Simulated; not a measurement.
**Run report: LiW16, molecular dynamics (part 1 of 4)**

LiW16 (defect cell, 17 atoms in the cell), computed with DFT PBE, scalar-relativistic, plane waves, PAW, PAW set soft_1, no spin polarisation.

One setting was made poor on purpose. It belongs to a series of runs on one base structure; here: dynamics from the last frame of the run before.

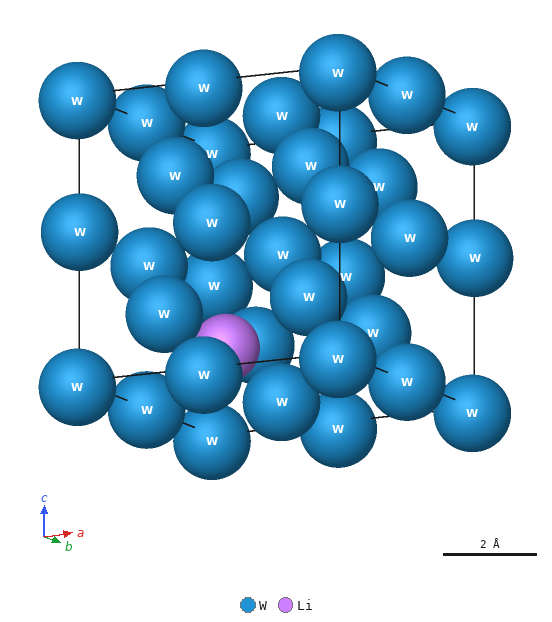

Figure 1. The starting structure (spheres-only view of the cell of the calculation, seen at an oblique angle). An atom can appear more than once, as a periodic image.

### Results in brief

- outcome: finished
- mean temperature over the second half: 24780 K
- trajectory: 200 steps, 1800 fs
- ensemble: nvt_nose_hoover
- temperature in the input: 1680.0 K
- time step: 9.0 fs
- electrons treated: 227
- potential energy (free energy of the electrons) (last step): −166362.7010 eV
- Fermi energy (last step): 22.438 eV
- largest force (length of the vector) (last step): 0.470 eV/Å
- hardware: 4 threads of Arm Neoverse V2, 24 GiB of memory available, shared host
- wall time: 52 min (CPU time 3.4 h)
- peak memory: 1.6 GiB

The time step is long for the lightest atoms at this temperature, so the integration is inaccurate. Spin–orbit coupling is left out, which matters for W. The temperature stays far from the 1680 K of the thermostat over the second half: the run isn't equilibrated. The integration failed: the conserved energy drifts or the temperature runs away, so the later frames and the averages aren't results; the time step is too long for this system.

### Input
```yaml
crystal:
  lattice:
    - [6.32, 0.0, 0.0]
    - [0.0, 6.32, 0.0]
    - [0.0, 0.0, 6.32]
  atoms:
    - { symbol: W, position: [0.00013501, -0.0134065, -0.02396276] }
    - { symbol: W, position: [0.47485047, 0.00633613, -0.02379618] }
    - { symbol: W, position: [0.00683023, 0.48722897, -0.00948019] }
    - { symbol: W, position: [0.01465276, -0.02538029, 0.51335955] }
    - { symbol: W, position: [0.20671865, 0.23266133, 0.25725522] }
    - { symbol: W, position: [0.53266975, 0.47260764, -0.03697853] }
    - { symbol: W, position: [0.50042889, 0.01746638, 0.50773595] }
    - { symbol: W, position: [0.75597553, 0.24140194, 0.26398933] }
    - { symbol: W, position: [0.00573537, 0.50863426, 0.49662267] }
    - { symbol: W, position: [0.25354244, 0.82212237, 0.25457552] }
    - { symbol: W, position: [0.23317907, 0.26349172, 0.74336773] }
    - { symbol: W, position: [0.51700406, 0.51179176, 0.48520137] }
    - { symbol: W, position: [0.7389049, 0.7504379, 0.2363777] }
    - { symbol: W, position: [0.76321034, 0.24302456, 0.72052223] }
    - { symbol: W, position: [0.23996898, 0.73158497, 0.75603788] }
    - { symbol: W, position: [0.76041177, 0.75561931, 0.74498343] }
    - { symbol: Li, position: [0.29630467, 0.51642051, 0.18479692] }
basis:
  ecutwfc: 420.0
kpoints:
  mp_grid: { grid: [3, 3, 3] }
hamiltonian:
  xc: pbe
  pseudopotentials: { kind: paw, paw: { folder: soft_1 } }
scf:
  occupations: { method: fermi_dirac, width: 0.15 }
  lower_state_search: "off"
  max_iter: 59
md:
  timestep: 9.0
  n_steps: 200
  ensemble: nvt_nose_hoover
  temperature: 1680.0
  initial_velocities: maxwell_boltzmann
  seed: 822770
  nose_hoover: { tau: 200.0, chain_length: 3 }
```

Run as:
```bash
dft run input.yaml --threads 4 --pin off --max-ram 10240MiB --backend cpu --events-out ev --progress --plain --runs-dir out
```

### The program's output
```
Warning: md: disabling space-group detection — thermal motion breaks the input geometry's symmetry, so no spatial operation reduces the k-mesh or symmetrises the density; time reversal is kept, so that k and −k are solved as one point where they differ and the mesh holds both, and exact exchange and, on two spinor components, a DFT+U term hold to it where the run has them: on two components no moment then forms, and a state that bears one, which a typed moment (crystal.atoms[].spin; refused beside efield: under a hybrid functional) reaches, can lie lower, under hf by electronvolts; crystal.symmetry.detect: false (a key that needs symmetry detection or time reversal refuses this as the deck is read) with time_reversal: false beside it drops time reversal too
band count auto-derived: 139 (N_el = 227.0; filled up to band 114; 137 by the electrons, moments and atoms)
Engine: dft, aarch64-unknown-linux-gnu
Pseudopotentials: kind: paw
Pseudopotential: W, paw, valence charge 14, recommended cutoff 420 eV (normal), [file]
Pseudopotential: Li, paw, valence charge 3, recommended cutoff 420 eV (normal), [file]
Functional definition: PBE
  parameter kappa = 0.804
  parameter beta = 0.06672455060314922
  exchange = pbe_x(kappa = kappa, mu = beta*pi^2/3)
  correlation = pbe_c(beta = beta)
Crystal: 17 atoms, lattice volume = 252.436 Å³
Basis set: ecut = 420 eV, 4945 PW (Γ), exchange–correlation on 90×90×90 points (8 copies of the dense FFT grid, shifted against one another)
Bands: 139, of which v1, the nominal top of the filled ones, is band 114 counted from 1 (113 counted from 0)
Symmetry: 1 space group operations
k-points: 14 of 27 (time reversal used)
Non-local potential: W, projectors of the file, l = 0: 3, l = 1: 2, l = 2: 2, l = 3: 1
Non-local potential: Li, projectors of the file, l = 0: 3, l = 1: 2, l = 2: 1
PAW form: soft (Blöchl's): semilocal exchange-correlation on the pseudo side does not see the compensation charge
PAW one-centre angular grid: W, 590 points (default); XC on 64 Gauss nodes
PAW one-centre angular grid: Li, 110 points (default); XC on 96 Gauss nodes
Initial density: superposition of atomic densities (chi_scale 0.1, normalization cell, long waves kept (reshape's long-wave potential 0.02 eV rms))
Initial wavefunctions: pseudopotential atomic-orbital guess
Functional: x = pbe(κ = 0.804, μ = 0.2195149727645171), c = pbe(β = 0.06672455060314922)
SCF iter   1: F=—  HF=-166375.705021 eV  |F-HF|=—  |Δ(HF+E_count)|=         —  Δρ=7.40e-2  dr2=3.54e1  ethr=3.10e-3  ⟨swp⟩=4.9  Hψ=6978  notcnv=0
preconditioner: auto → Kerker (q_TF=auto, 2.680 Å⁻¹)  [metal: Δε(μ)=0.004 eV  Ē_g=5.539 eV  σ=0.150 eV  W_gap=0.01  n_scr=80 (ndim 8)  ℏωp=23.0 eV  f_vac=0.000  D(μ)=9.05/eV (n_scr^D=80)]
SCF iter   2: F=—  HF=-166371.285156 eV  |F-HF|=—  |Δ(HF+E_count)|=    4.42e0  Δρ=4.35e-2  dr2=1.20e1  ethr=3.10e-3  ⟨swp⟩=2.1  Hψ=3267  notcnv=0
SCF iter   3: F=—  HF=-166369.274571 eV  |F-HF|=—  |Δ(HF+E_count)|=    2.01e0  Δρ=5.17e-3  dr2=1.15e-1  ethr=3.10e-3  ⟨swp⟩=3.4  Hψ=3481  notcnv=0
SCF iter   4: F=—  HF=-166369.256011 eV  |F-HF|=—  |Δ(HF+E_count)|=   1.86e-2  Δρ=1.06e-3  dr2=5.12e-3  ethr=5.08e-5  ⟨swp⟩=2.0  Hψ=2937  notcnv=0
SCF iter   5: F=—  HF=-166369.255336 eV  |F-HF|=—  |Δ(HF+E_count)|=   6.75e-4  Δρ=2.83e-4  dr2=3.23e-4  ethr=2.25e-6  ⟨swp⟩=2.0  Hψ=3318  notcnv=0
SCF iter   6: F=—  HF=-166369.255287 eV  |F-HF|=—  |Δ(HF+E_count)|=   4.87e-5  Δρ=4.88e-5  dr2=7.32e-6  ethr=1.42e-7  ⟨swp⟩=2.0  Hψ=3351  notcnv=0
SCF iter   7: F=—  HF=-166369.255127 eV  |F-HF|=—  |Δ(HF+E_count)|=   1.60e-4  Δρ=1.01e-5  dr2=2.94e-7  ethr=3.23e-9  ⟨swp⟩=2.0  Hψ=3398  notcnv=0
SCF iter   8: F=-166369.255127 eV  HF=-166369.255127 eV  |F-HF|=5.62e-9  |Δ(HF+E_count)|=   3.27e-8  Δρ=1.93e-6  dr2=1.14e-8  ethr=7.49e-12  ⟨swp⟩=4.0  Hψ=5938  notcnv=0
SCF 1 converged in 8 iterations: F = -166369.255127 eV  dr2 = 1.14e-8
  greatest PAW one-centre occupation: 1.002 electrons in one spin orbital (limit 2), on the Li atom at site 16 (counted from 0), in its partial waves of l = 0
md step     0: t =     0.00 fs  T =  1680.0 K  F+E_penalty+E_count = -166369.25512695 eV  E_kin = 3.474509 eV  conserved = -166365.78061818 eV  (8 SCF iters)
Initial density: handed on by an earlier stage of this run
Initial wavefunctions: those handed on with the density
iter 1 solved again at ethr=2.53e-4 eV; its pass at ethr=3.10e-3 eV (dr2=5.73e-1 eV) is discarded
SCF iter   1: F=—  HF=-166368.986318 eV  |F-HF|=—  |Δ(HF+E_count)|=         —  Δρ=1.06e-2  dr2=5.72e-1  ethr=2.53e-4  ⟨swp⟩=1.0  Hψ=10370  notcnv=0
preconditioner: auto → Kerker (q_TF=auto, 2.680 Å⁻¹)  [metal: Δε(μ)=0.006 eV  Ē_g=5.315 eV  σ=0.150 eV  W_gap=0.01  n_scr=80 (ndim 8)  ℏωp=23.0 eV  f_vac=0.000  D(μ)=9.81/eV (n_scr^D=80)]
SCF iter   2: F=—  HF=-166368.931805 eV  |F-HF|=—  |Δ(HF+E_count)|=   5.45e-2  Δρ=6.10e-3  dr2=1.97e-1  ethr=2.52e-4  ⟨swp⟩=1.0  Hψ=1946  notcnv=0
SCF iter   3: F=—  HF=-166368.899049 eV  |F-HF|=—  |Δ(HF+E_count)|=   3.28e-2  Δρ=6.94e-4  dr2=2.41e-3  ethr=8.69e-5  ⟨swp⟩=2.0  Hψ=2608  notcnv=0
SCF iter   4: F=—  HF=-166368.898385 eV  |F-HF|=—  |Δ(HF+E_count)|=   6.65e-4  Δρ=1.49e-4  dr2=4.63e-5  ethr=1.06e-6  ⟨swp⟩=2.0  Hψ=2645  notcnv=0
SCF iter   5: F=—  HF=-166368.898380 eV  |F-HF|=—  |Δ(HF+E_count)|=   4.39e-6  Δρ=2.66e-5  dr2=2.91e-6  ethr=2.04e-8  ⟨swp⟩=2.0  Hψ=3416  notcnv=0
SCF iter   6: F=—  HF=-166368.898221 eV  |F-HF|=—  |Δ(HF+E_count)|=   1.59e-4  Δρ=3.92e-6  dr2=4.86e-8  ethr=1.28e-9  ⟨swp⟩=2.0  Hψ=2636  notcnv=0
SCF iter   7: F=-166368.898221 eV  HF=-166368.898221 eV  |F-HF|=1.16e-9  |Δ(HF+E_count)|=   6.66e-9  Δρ=7.71e-7  dr2=2.09e-9  ethr=7.49e-12  ⟨swp⟩=4.0  Hψ=5793  notcnv=0
SCF 2 converged in 7 iterations: F = -166368.898221 eV  dr2 = 2.09e-9
md step     1: t =     9.00 fs  T =  1501.5 K  F+E_penalty+E_count = -166368.89822146 eV  E_kin = 3.105360 eV  conserved = -166365.79302864 eV  (7 SCF iters)
[... from here on the SCF iterations and repeated set-up lines of each step are left out, up to the last step ...]
SCF 3 converged in 7 iterations: F = -166368.395869 eV  dr2 = 1.82e-9
md step     2: t =    18.00 fs  T =  1285.1 K  F+E_penalty+E_count = -166368.39586854 eV  E_kin = 2.657810 eV  conserved = -166365.73961668 eV  (7 SCF iters)
md step     3: t =    27.00 fs  T =  1244.9 K  F+E_penalty+E_count = -166368.33632835 eV  E_kin = 2.574636 eV  conserved = -166365.76690033 eV  (7 SCF iters)
md step     4: t =    36.00 fs  T =  1302.6 K  F+E_penalty+E_count = -166368.45483788 eV  E_kin = 2.693914 eV  conserved = -166365.77254891 eV  (7 SCF iters)
md step     5: t =    45.00 fs  T =  1382.7 K  F+E_penalty+E_count = -166368.60293684 eV  E_kin = 2.859547 eV  conserved = -166365.76435547 eV  (7 SCF iters)
md step     6: t =    54.00 fs  T =  1500.0 K  F+E_penalty+E_count = -166368.85981076 eV  E_kin = 3.102250 eV  conserved = -166365.79077028 eV  (7 SCF iters)
md step     7: t =    63.00 fs  T =  1543.4 K  F+E_penalty+E_count = -166368.91396726 eV  E_kin = 3.191944 eV  conserved = -166365.76974672 eV  (7 SCF iters)
md step     8: t =    72.00 fs  T =  1502.8 K  F+E_penalty+E_count = -166368.84196688 eV  E_kin = 3.108045 eV  conserved = -166365.79749239 eV  (7 SCF iters)
md step     9: t =    81.00 fs  T =  1440.1 K  F+E_penalty+E_count = -166368.64956897 eV  E_kin = 2.978364 eV  conserved = -166365.75165674 eV  (6 SCF iters)
md step    10: t =    90.00 fs  T =  1469.7 K  F+E_penalty+E_count = -166368.65528626 eV  E_kin = 3.039647 eV  conserved = -166365.71476682 eV  (7 SCF iters)
md step    11: t =    99.00 fs  T =  1639.2 K  F+E_penalty+E_count = -166369.06695147 eV  E_kin = 3.390127 eV  conserved = -166365.79782810 eV  (7 SCF iters)
md step    12: t =   108.00 fs  T =  1776.2 K  F+E_penalty+E_count = -166369.24207496 eV  E_kin = 3.673553 eV  conserved = -166365.71445491 eV  (7 SCF iters)
md step    13: t =   117.00 fs  T =  1920.4 K  F+E_penalty+E_count = -166369.58616445 eV  E_kin = 3.971609 eV  conserved = -166365.78719800 eV  (7 SCF iters)
md step    14: t =   126.00 fs  T =  1937.5 K  F+E_penalty+E_count = -166369.56652655 eV  E_kin = 4.007148 eV  conserved = -166365.75844017 eV  (7 SCF iters)
md step    15: t =   135.00 fs  T =  1765.5 K  F+E_penalty+E_count = -166369.23628754 eV  E_kin = 3.651312 eV  conserved = -166365.80792833 eV  (7 SCF iters)
md step    16: t =   144.00 fs  T =  1498.0 K  F+E_penalty+E_count = -166368.61440668 eV  E_kin = 3.098037 eV  conserved = -166365.76037327 eV  (7 SCF iters)
md step    17: t =   153.00 fs  T =  1320.5 K  F+E_penalty+E_count = -166368.19373649 eV  E_kin = 2.731093 eV  conserved = -166365.72661595 eV  (7 SCF iters)
md step    18: t =   162.00 fs  T =  1259.4 K  F+E_penalty+E_count = -166368.10488346 eV  E_kin = 2.604630 eV  conserved = -166365.78542289 eV  (8 SCF iters)
md step    19: t =   171.00 fs  T =  1193.8 K  F+E_penalty+E_count = -166367.79807721 eV  E_kin = 2.468928 eV  conserved = -166365.63784946 eV  (7 SCF iters)
md step    20: t =   180.00 fs  T =  1285.6 K  F+E_penalty+E_count = -166368.04358309 eV  E_kin = 2.658824 eV  conserved = -166365.72118785 eV  (7 SCF iters)
md step    21: t =   189.00 fs  T =  1356.3 K  F+E_penalty+E_count = -166368.19509656 eV  E_kin = 2.805019 eV  conserved = -166365.75994233 eV  (7 SCF iters)
md step    22: t =   198.00 fs  T =  1375.1 K  F+E_penalty+E_count = -166368.04570320 eV  E_kin = 2.843971 eV  conserved = -166365.60993948 eV  (7 SCF iters)
md step    23: t =   207.00 fs  T =  1591.0 K  F+E_penalty+E_count = -166368.55181962 eV  E_kin = 3.290413 eV  conserved = -166365.71526543 eV  (8 SCF iters)
md step    24: t =   216.00 fs  T =  1871.1 K  F+E_penalty+E_count = -166369.12338771 eV  E_kin = 3.869648 eV  conserved = -166365.76397764 eV  (7 SCF iters)
md step    25: t =   225.00 fs  T =  2046.1 K  F+E_penalty+E_count = -166369.26315844 eV  E_kin = 4.231704 eV  conserved = -166365.60658787 eV  (7 SCF iters)
md step    26: t =   234.00 fs  T =  2145.0 K  F+E_penalty+E_count = -166369.16339182 eV  E_kin = 4.436109 eV  conserved = -166365.37122869 eV  (8 SCF iters)
md step    27: t =   243.00 fs  T =  2285.5 K  F+E_penalty+E_count = -166369.11485148 eV  E_kin = 4.726728 eV  conserved = -166365.10285613 eV  (8 SCF iters)
md step    28: t =   252.00 fs  T =  2197.8 K  F+E_penalty+E_count = -166368.85838253 eV  E_kin = 4.545377 eV  conserved = -166365.09617690 eV  (8 SCF iters)
md step    29: t =   261.00 fs  T =  1864.8 K  F+E_penalty+E_count = -166368.14561413 eV  E_kin = 3.856656 eV  conserved = -166365.13204745 eV  (7 SCF iters)
md step    30: t =   270.00 fs  T =  1733.7 K  F+E_penalty+E_count = -166367.75576814 eV  E_kin = 3.585522 eV  conserved = -166365.06700918 eV  (8 SCF iters)
md step    31: t =   279.00 fs  T =  1616.4 K  F+E_penalty+E_count = -166367.60832030 eV  E_kin = 3.343022 eV  conserved = -166365.21402234 eV  (8 SCF iters)
md step    32: t =   288.00 fs  T =  1493.8 K  F+E_penalty+E_count = -166367.10153545 eV  E_kin = 3.089411 eV  conserved = -166365.01201623 eV  (7 SCF iters)
md step    33: t =   297.00 fs  T =  1538.9 K  F+E_penalty+E_count = -166366.80667002 eV  E_kin = 3.182623 eV  conserved = -166364.67768727 eV  (8 SCF iters)
md step    34: t =   306.00 fs  T =  1854.3 K  F+E_penalty+E_count = -166367.66979672 eV  E_kin = 3.834996 eV  conserved = -166364.95260714 eV  (8 SCF iters)
md step    35: t =   315.00 fs  T =  2037.0 K  F+E_penalty+E_count = -166368.06334714 eV  E_kin = 4.212945 eV  conserved = -166365.04388823 eV  (8 SCF iters)
md step    36: t =   324.00 fs  T =  1997.4 K  F+E_penalty+E_count = -166367.75385262 eV  E_kin = 4.131008 eV  conserved = -166364.89528515 eV  (8 SCF iters)
md step    37: t =   333.00 fs  T =  2030.7 K  F+E_penalty+E_count = -166367.87629167 eV  E_kin = 4.199722 eV  conserved = -166365.02828738 eV  (7 SCF iters)
md step    38: t =   342.00 fs  T =  1948.6 K  F+E_penalty+E_count = -166367.14818300 eV  E_kin = 4.030113 eV  conserved = -166364.54839744 eV  (8 SCF iters)
md step    39: t =   351.00 fs  T =  2211.0 K  F+E_penalty+E_count = -166367.55790642 eV  E_kin = 4.572607 eV  conserved = -166364.49824828 eV  (8 SCF iters)
md step    40: t =   360.00 fs  T =  2188.1 K  F+E_penalty+E_count = -166367.37027654 eV  E_kin = 4.525405 eV  conserved = -166364.44361689 eV  (7 SCF iters)
md step    41: t =   369.00 fs  T =  2522.2 K  F+E_penalty+E_count = -166368.33762574 eV  E_kin = 5.216307 eV  conserved = -166364.80922653 eV  (8 SCF iters)
md step    42: t =   378.00 fs  T =  2400.1 K  F+E_penalty+E_count = -166366.80965420 eV  E_kin = 4.963863 eV  conserved = -166363.62119924 eV  (8 SCF iters)
md step    43: t =   387.00 fs  T =  2695.6 K  F+E_penalty+E_count = -166366.17051882 eV  E_kin = 5.574962 eV  conserved = -166362.45521022 eV  (8 SCF iters)
md step    44: t =   396.00 fs  T =  2008.0 K  F+E_penalty+E_count = -166364.70789385 eV  E_kin = 4.152857 eV  conserved = -166362.48540578 eV  (8 SCF iters)
md step    45: t =   405.00 fs  T =  2716.8 K  F+E_penalty+E_count = -166366.41430955 eV  E_kin = 5.618738 eV  conserved = -166362.79355153 eV  (8 SCF iters)
md step    46: t =   414.00 fs  T =  2256.6 K  F+E_penalty+E_count = -166365.26194709 eV  E_kin = 4.667016 eV  conserved = -166362.65639354 eV  (8 SCF iters)
md step    47: t =   423.00 fs  T =  1778.5 K  F+E_penalty+E_count = -166364.21692681 eV  E_kin = 3.678219 eV  conserved = -166362.64799370 eV  (8 SCF iters)
md step    48: t =   432.00 fs  T =  2330.9 K  F+E_penalty+E_count = -166366.08383341 eV  E_kin = 4.820593 eV  conserved = -166363.42104738 eV  (8 SCF iters)
```
